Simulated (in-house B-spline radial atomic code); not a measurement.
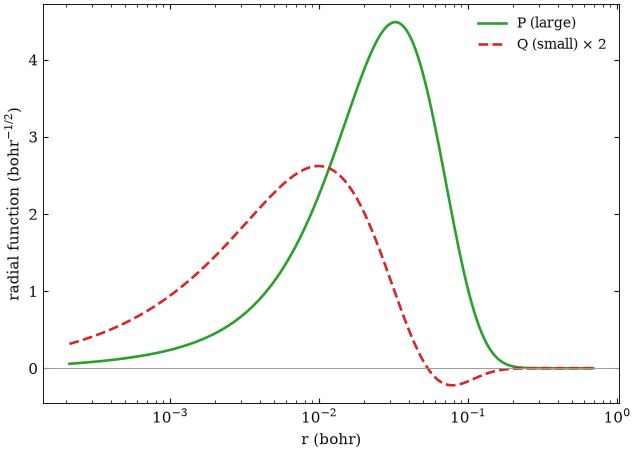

Am⁸⁹⁺ (Z = 95, 6 electrons); electrons: [He] 2s2 2p1 4f1 (open shells shared over both j by 2j + 1). The calculation used an in-house B-spline radial code at this level: Dirac-Hartree-Fock, average of configuration, Fermi nucleus, basis-set limit.

The plot shows the large and small radial components of the 2p1/2 spinor.

Q: Describe it and give its main numbers.

Answer: The spinor has κ = 1: the large component has l = 1 and 0 radial nodes, the small one has l = 0. The small component carries 3.4 % of the norm; ⟨r⟩ = 0.0417 bohr and the eigenvalue is −34.22 keV.

Run time: the run behind this needed 0.23 s of wall time on one thread (processor not recorded).
